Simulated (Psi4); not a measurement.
## Run report: AlSi₂H₅O, single-point calculation

The run: single-point calculation of AlSi₂H₅O. Method and program: PBE0/def2-SVP, RKS, dispersion D4 (Psi4 1.11).

The geometry comes from this level: PBE0-D4/def2-TZVP.

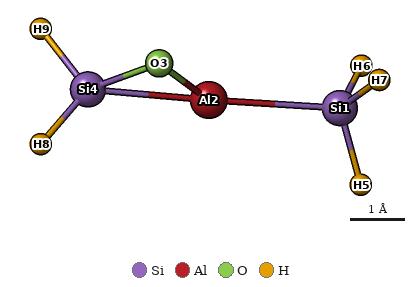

Figure 1. The input geometry (ball-and-stick view, seen at a tilt; atoms are numbered from 1 in the order of the input). Sticks mark near contacts. Bond lengths as drawn: Al–O 1.74 Å, Al–Si 2.28 to 2.45 Å, H–Si 1.49 Å and O–Si 1.69 Å.

**Summary**

| quantity | value |
| --- | --- |
| outcome | converged |
| total energy | −898.903517 hartree |
| dispersion energy | −0.005822 hartree |
| basis functions | 93 |
| HOMO | −6.17 eV |
| LUMO | −1.75 eV |
| dipole moment | 1.89 D |
| hardware | 1 thread of AMD EPYC (Zen 3), 128 GiB of memory available, shared host |
| wall time | 11 s |
| peak memory | 0.62 GiB |

**The input (alh5osi2.inp)**
```
memory 1.6 GB

molecule {
  0 1
  Si    -0.652900     1.717100    -1.334700
  Al    -0.124900    -0.148900     0.162800
  O      1.392700    -0.965300     0.434300
  Si     0.478600    -1.877700     1.520900
  H     -1.763800     1.326700    -2.244900
  H     -1.100100     2.886400    -0.529300
  H      0.526500     2.112800    -2.150200
  H      0.403300    -3.327600     1.187000
  H      0.929000    -1.770000     2.936900
  symmetry c1
}

set basis def2-SVP
set reference rks

e_tot, wfn = energy("pbe0-d4", return_wfn=True)
print_variables()
```

Command:
```bash
psi4 -i alh5osi2.inp -o alh5osi2.out -n 1
```

**Output**
```
Psi4 1.11 release

   => Loading Basis Set <=

    Name: DEF2-SVP
    Role: ORBITAL
    Keyword: BASIS

   => PBE0-D4(BJ,EEQ)ATM: Empirical Dispersion <=

        a1 =       0.400856
        a2 =       5.029288
       alp =      16.000000
        s6 =       1.000000
        s8 =       1.200655
        s9 =       1.000000
        ga =       3.000000
        gc =       2.000000
        wf =       6.000000

         ---------------------------------------------------------
                                   SCF
                              RKS Reference
                        1 Threads,   1525 MiB Core
         ---------------------------------------------------------

  ==> Geometry <==

    Molecular point group: c1
    Full point group: C1

    Geometry (in Angstrom), charge = 0, multiplicity = 1:

       Center              X                  Y                   Z               Mass
    ------------   -----------------  -----------------  -----------------  -----------------
         SI          -0.778098147384     1.935554836025    -1.486107249857    27.976926534650
         AL          -0.250098147384     0.069554836025     0.011392750143    26.981538530000
         O            1.267501852616    -0.746845163975     0.282892750143    15.994914619570
         SI           0.353401852616    -1.659245163975     1.369492750143    27.976926534650
         H           -1.888998147384     1.545154836025    -2.396307249857     1.007825032230
         H           -1.225298147384     3.104854836025    -0.680707249857     1.007825032230
         H            0.401301852616     2.331254836025    -2.301607249857     1.007825032230
         H            0.278101852616    -3.109145163975     1.035592750143     1.007825032230
         H            0.803801852616    -1.551545163975     2.785492750143     1.007825032230

  Running in c1 symmetry.

  Rotational constants: A =      0.57060  B =      0.04358  C =      0.04166 [cm^-1]
  Rotational constants: A =  17106.28096  B =   1306.56226  C =   1248.86075 [MHz]
  Nuclear repulsion =  235.013438799962699

  Charge       = 0
  Multiplicity = 1
  Electrons    = 54
  Nalpha       = 27
  Nbeta        = 27

  ==> Algorithm <==

  SCF Algorithm Type is DF.
  DIIS enabled.
  MOM disabled.
  Fractional occupation disabled.
  Guess Type is SAD.
  Energy threshold   = 1.00e-06
  Density threshold  = 1.00e-06
  Integral threshold = 1.00e-12

  ==> Primary Basis <==

  Basis Set: DEF2-SVP
    Blend: DEF2-SVP
    Number of shells: 45
    Number of basis functions: 93
    Number of Cartesian functions: 97
    Spherical Harmonics?: true
    Max angular momentum: 2

  ==> DFT Potential <==

   => LibXC <=

    Version 7.1.2

   => Composite Functional: PBE0-D4BJEEQATM <=

    PBE0-d4bjeeqatm Hyb-GGA Exchange-Correlation Functional

    Deriv               =              1
    GGA                 =           TRUE
    Meta                =          FALSE

    Exchange Hybrid     =           TRUE
    MP2 Hybrid          =          FALSE

   => Exchange Functionals <=

    0.7500   Perdew, Burke & Ernzerhof

   => Exact (HF) Exchange <=

    0.2500               HF

   => Correlation Functionals <=

    1.0000   Perdew, Burke & Ernzerhof

   => LibXC Density Thresholds  <==

    XC_HYB_GGA_XC_PBEH:  1.00E-15

   => Molecular Quadrature <=

    Radial Scheme          =       TREUTLER
    Pruning Scheme         =           NONE
    Nuclear Scheme         =       TREUTLER

    Blocking Scheme        =         OCTREE
    BS radius alpha        =              1
    Pruning alpha          =              1
    Radial Points          =             75
    Spherical Points       =            302
    Total Points           =         194788
    Total Blocks           =           1546
    Max Points             =            255
    Max Functions          =             90
    Weights Tolerance      =       1.00E-15

   => Loading Basis Set <=

    Name: (DEF2-SVP AUX)
    Role: JKFIT
    Keyword: DF_BASIS_SCF

  ==> Integral Setup <==

  DFHelper Memory: AOs need 0.037 GiB; user supplied 0.763 GiB.
  SCF_SUBTYPE=INCORE selected. In-core MEM_DF algorithm will be used.
  Using in-core AOs.

  ==> MemDFJK: Density-Fitted J/K Matrices <==

    J tasked:                   Yes
    K tasked:                   Yes
    wK tasked:                   No
    Memory [MiB]:               781
    Algorithm:                 Core
    Schwarz Cutoff:           1E-12
    Mask sparsity (%):       8.2322
    Fitting Condition:        1E-10

   => Auxiliary Basis Set <=

  Basis Set: (DEF2-SVP AUX)
    Blend: DEF2-UNIVERSAL-JKFIT
    Number of shells: 169
    Number of basis functions: 551
    Number of Cartesian functions: 658
    Spherical Harmonics?: true
    Max angular momentum: 4

  Cached 100.0% of DFT collocation blocks in 0.355 [GiB].

  Minimum eigenvalue in the overlap matrix is 2.6578036767E-03.
  Reciprocal condition number of the overlap matrix is 5.8720456617E-04.
    Using symmetric orthogonalization.

  ==> Pre-Iterations <==

  SCF Guess: Superposition of Atomic Densities via on-the-fly atomic UHF (no occupation information).

   -------------------------
    Irrep   Nso     Nmo
   -------------------------
     A         93      93
   -------------------------
    Total      93      93
   -------------------------

  ==> Iterations <==

                           Total Energy        Delta E     RMS |[F,P]|

   @DF-RKS iter SAD:  -898.32072047237307   -8.98321e+02   0.00000e+00
   @DF-RKS iter   1:  -898.64639656081079   -3.25676e-01   7.99300e-03 ADIIS/DIIS
   @DF-RKS iter   2:  -896.37896168554937    2.26743e+00   2.28512e-02 ADIIS/DIIS
   @DF-RKS iter   3:  -898.88816756868357   -2.50921e+00   1.72584e-03 ADIIS/DIIS
   @DF-RKS iter   4:  -898.89940313513307   -1.12356e-02   7.74834e-04 ADIIS/DIIS
   @DF-RKS iter   5:  -898.90324790416537   -3.84477e-03   2.48264e-04 ADIIS/DIIS
   @DF-RKS iter   6:  -898.90347799741903   -2.30093e-04   8.20338e-05 DIIS
   @DF-RKS iter   7:  -898.90351576594992   -3.77685e-05   1.40039e-05 DIIS
   @DF-RKS iter   8:  -898.90351650165292   -7.35703e-07   1.26421e-06 DIIS
   @DF-RKS iter   9:  -898.90351651217532   -1.05224e-08   2.93638e-07 DIIS
  Energy and wave function converged.

  ==> Post-Iterations <==

   Electrons on quadrature grid:
      Ntotal   =   53.9999780217 ; deviation = -2.198e-05

    Orbital Energies [Eh]
    ---------------------

    Doubly Occupied:

       1A    -66.254972     2A    -66.246556     3A    -56.166345
       4A    -19.189908     5A     -5.345217     6A     -5.342686
       7A     -4.202276     8A     -3.683979     9A     -3.681882
      10A     -3.680960    11A     -3.679578    12A     -3.679331
      13A     -3.679207    14A     -2.737762    15A     -2.733131
      16A     -2.731506    17A     -0.967950    18A     -0.566795
      19A     -0.522618    20A     -0.428403    21A     -0.391920
      22A     -0.388137    23A     -0.374977    24A     -0.374365
      25A     -0.324479    26A     -0.311849    27A     -0.226716

    Virtual:

      28A     -0.064292    29A     -0.051782    30A     -0.014114
      31A      0.044840    32A      0.055205    33A      0.064764
      34A      0.088189    35A      0.099844    36A      0.115007
      37A      0.138915    38A      0.185179    39A      0.237160
      40A      0.268828    41A      0.302084    42A      0.310923
      43A      0.314327    44A      0.326622    45A      0.338521
      46A      0.350436    47A      0.373919    48A      0.392531
      49A      0.401252    50A      0.459497    51A      0.471004
      52A      0.473564    53A      0.499214    54A      0.526132
      55A      0.529794    56A      0.552289    57A      0.554424
      58A      0.560373    59A      0.607864    60A      0.622602
      61A      0.649171    62A      0.685565    63A      0.762439
      64A      0.852668    65A      0.890936    66A      0.905198
      67A      0.919090    68A      0.957710    69A      0.994830
      70A      1.100469    71A      1.129838    72A      1.228821
      73A      1.367923    74A      1.461218    75A      1.479221
      76A      1.497791    77A      1.498706    78A      1.577266
      79A      1.611396    80A      1.650070    81A      1.719697
      82A      1.721325    83A      1.795052    84A      1.981169
      85A      2.051975    86A      2.181050    87A      2.185792
      88A      2.205076    89A      2.720001    90A      2.744090
      91A      2.759822    92A      3.023700    93A      3.141349

    Final Occupation by Irrep:
              A
    DOCC [    27 ]
    NA   [    27 ]
    NB   [    27 ]

  @DF-RKS Final Energy:  -898.90351651217532

   => Energetics <=

    Nuclear Repulsion Energy =            235.0134387999626995
    One-Electron Energy =               -1714.1971614699648399
    Two-Electron Energy =                 633.5905749831621279
    DFT Exchange-Correlation Energy =     -53.3045471106436892
    Empirical Dispersion Energy =          -0.0058217146914657
    VV10 Nonlocal Energy =                  0.0000000000000000
    Total Energy =                       -898.9035165121753153

Computation Completed

Properties will be evaluated at   0.000000,   0.000000,   0.000000 [a0]

Properties computed using the SCF density matrix

 Multipole Moments:

 ------------------------------------------------------------------------------------
     Multipole            Electronic (a.u.)      Nuclear  (a.u.)        Total (a.u.)
 ------------------------------------------------------------------------------------

 L = 1.  Multiply by 2.5417464519 to convert [e a0] to [Debye]
 Dipole X            :          0.6969537           -1.3003205           -0.6033668
 Dipole Y            :         -1.7144409            2.1133963            0.3989554
 Dipole Z            :          1.2959809           -1.4718916           -0.1759107
 Magnitude           :                                                    0.7444202

 ------------------------------------------------------------------------------------

	total time  =         10 seconds =       0.17 minutes

  Variable Map:
  ----------------------------------------------------------------------------
  "CURRENT ENERGY"                                  =>    -898.903516512175
  "CURRENT REFERENCE ENERGY"                        =>    -898.903516512175
  "DD SOLVATION ENERGY"                             =>       0.000000000000
  "DFT FUNCTIONAL TOTAL ENERGY"                     =>    -898.897694797484
  "DFT TOTAL ENERGY"                                =>    -898.903516512175
  "DFT VV10 ENERGY"                                 =>       0.000000000000
  "DFT XC ENERGY"                                   =>     -53.304547110644
  "DISPERSION CORRECTION ENERGY"                    =>      -0.005821714691
  "GRID ELECTRONS ALPHA"                            =>      26.999989010874
  "GRID ELECTRONS BETA"                             =>      26.999989010874
  "GRID ELECTRONS TOTAL"                            =>      53.999978021749
  "NUCLEAR REPULSION ENERGY"                        =>     235.013438799963
  "ONE-ELECTRON ENERGY"                             =>   -1714.197161469965
  "PBE0-D4(BJ,EEQ)ATM DISPERSION CORRECTION ENERGY" =>      -0.005821714691
  "PCM POLARIZATION ENERGY"                         =>       0.000000000000
  "PE ENERGY"                                       =>       0.000000000000
  "SCF ITERATION ENERGY"                            =>    -898.903516512175
  "SCF ITERATIONS"                                  =>       9.000000000000
  "SCF TOTAL ENERGY"                                =>    -898.903516512175
  "TWO-ELECTRON ENERGY"                             =>     633.590574983162
  "XC GRID RADIAL POINTS"                           =>      75.000000000000
  "XC GRID SPHERICAL POINTS"                        =>     302.000000000000
  "XC GRID TOTAL POINTS"                            =>  194788.000000000000

  Array Variable Map:
  ----------------------------------------------------------------------------
  "CURRENT DIPOLE"                                  =>      -0.603366767304 ... -0.175910694933 1 by 3
  "SCF DIPOLE"                                      =>      -0.603366767304 ... -0.175910694933 1 by 3
  "SCF TOTAL ENERGIES"                              =>    -898.320720472373 ... -898.903516512175 1 by 10

    Psi4 run time: 0:00:09.43
```

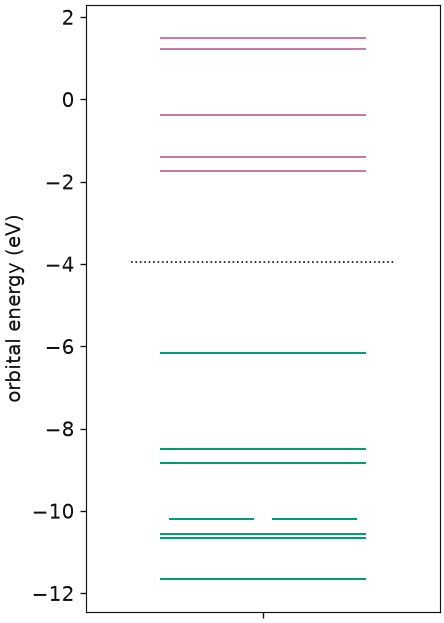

Figure 2. Orbital energies near the frontier; the dotted line parts filled from empty levels, and levels within 0.02 eV of each other stand side by side. Highest filled −6.17 eV, lowest empty −1.75 eV, 4.42 eV apart.
